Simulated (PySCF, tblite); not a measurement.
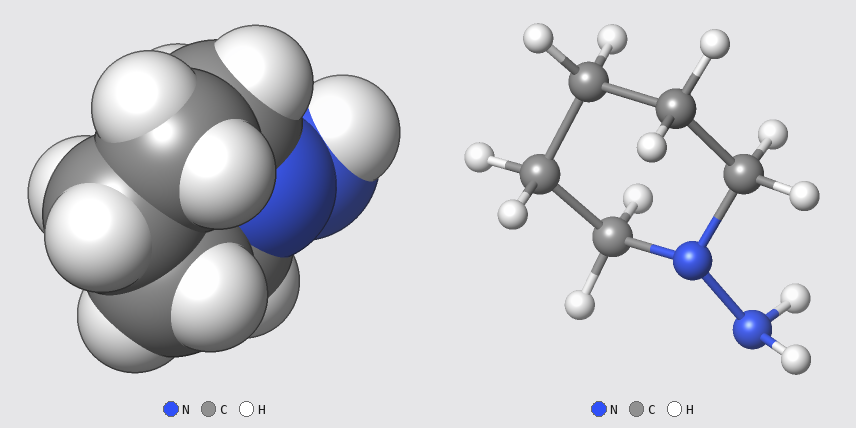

Both panels show the same species.

Computed geometry: GFN2-xTB optimisation. A GFN2-xTB frequency run at this geometry shows a minimum.

Which formula does it have?

C5H12N2, 19 atoms: 5 carbon, 12 hydrogen and 2 nitrogen.

Count the bonded pairs by element.

10 C–H, 4 C–C, 2 C–N, 2 N–H, 1 N–N.

The parts below concern this one geometry. Atoms keep their numbers from picture to picture.

### Symmetry

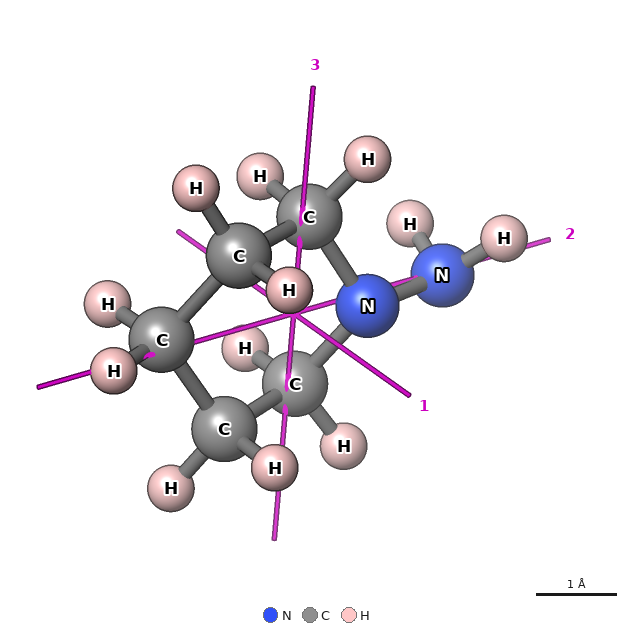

The three principal axes of inertia are drawn and numbered. Atoms fade into the background with distance from the viewer. A GFN2-xTB frequency run at this geometry shows a minimum. Masses are those of the most abundant isotopes; constants are for the rigid equilibrium geometry.

Which line is the a axis (least moment of inertia), which b and which c?

a is line 2, b is line 3, c is line 1; the moments are 111, 217, 298 u Å².

What kind of rotor is it, and what are its rotational constants in MHz?

An asymmetric top (C1): A = 4558, B = 2332, C = 1696 MHz. Ray's parameter κ is −0.56, nearer the prolate limit.

### Ring current

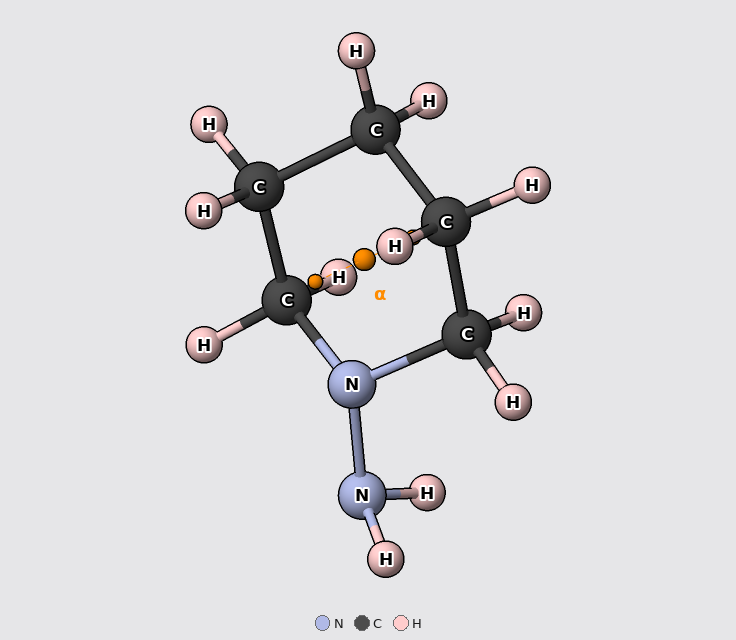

The small points mark where nucleus-independent chemical shifts (NICS) were computed: at the centre of each lettered ring and 1 Å above and below it. A GFN2-xTB frequency run at this geometry shows a minimum. Level of theory: GIAO PBE0/pcSseg-1 NMR shielding, non-relativistic, gas phase (PySCF 2.14.0).

Give NICS(0), NICS(1) and the out-of-plane component NICS(1)zz for each ring (means of the two sides).

```json
{"ring": "α", "members": "C5N", "NICS(0)": "−4.4", "NICS(1)": "−3.1", "NICS(1)zz": "1.8"}
```

Values in ppm.

What do the values say about the ring currents?

Ring α: weak, as in a non-aromatic ring. NICS is one index among several.

### Electronic properties

A GFN2-xTB frequency run at this geometry shows a minimum. Properties computed with PBE0/pcSseg-1, gas phase (PySCF 2.14.0).

Predict the main results.

- dipole moment: 1.57 D
- HOMO energy (Kohn–Sham orbital): −6.29 eV
- LUMO energy (Kohn–Sham orbital): 1.50 eV
- HOMO–LUMO gap: 7.79 eV

### NMR shielding

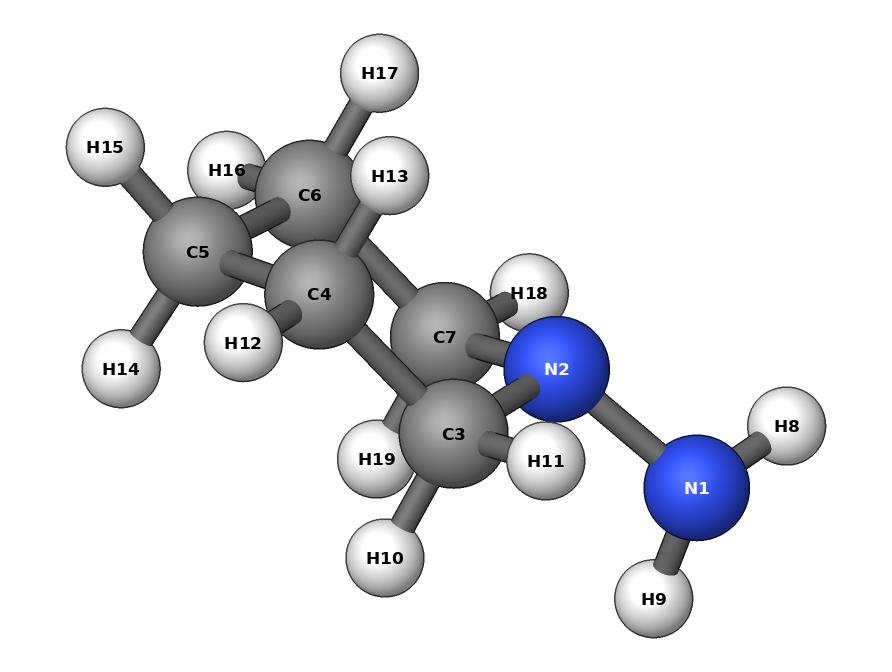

A GFN2-xTB frequency run at this geometry shows a minimum. Level of theory: GIAO PBE0/pcSseg-1 NMR shielding, non-relativistic, gas phase (PySCF 2.14.0). Principal shieldings σ11 ≤ σ22 ≤ σ33, span Ω = σ33 − σ11, skew κ = 3(σiso − σ22)/Ω.

Which C atom has the most anisotropic shielding?

C7, with a span of 59 ppm.

Give the shielding tensors of the C atoms.

| atom | σ11 | σ22 | σ33 | σiso | Ω | κ |
| --- | --- | --- | --- | --- | --- | --- |
| C3 | 108.6 | 114.0 | 155.9 | 126.2 | 47.3 | 0.78 |
| C4 | 152.5 | 156.9 | 159.9 | 156.4 | 7.3 | −0.18 |
| C5 | 153.1 | 156.7 | 166.8 | 158.9 | 13.8 | 0.48 |
| C6 | 152.6 | 156.6 | 160.3 | 156.5 | 7.7 | −0.03 |
| C7 | 96.6 | 108.7 | 155.3 | 120.2 | 58.7 | 0.59 |

Shieldings and span in ppm.

Wall-clock with 19 atoms in the input: PBE0/pcSseg-1 NMR shielding in PySCF, 19 s, on one thread of Arm Neoverse V2. The hosts were shared with other jobs, which can slow a run.
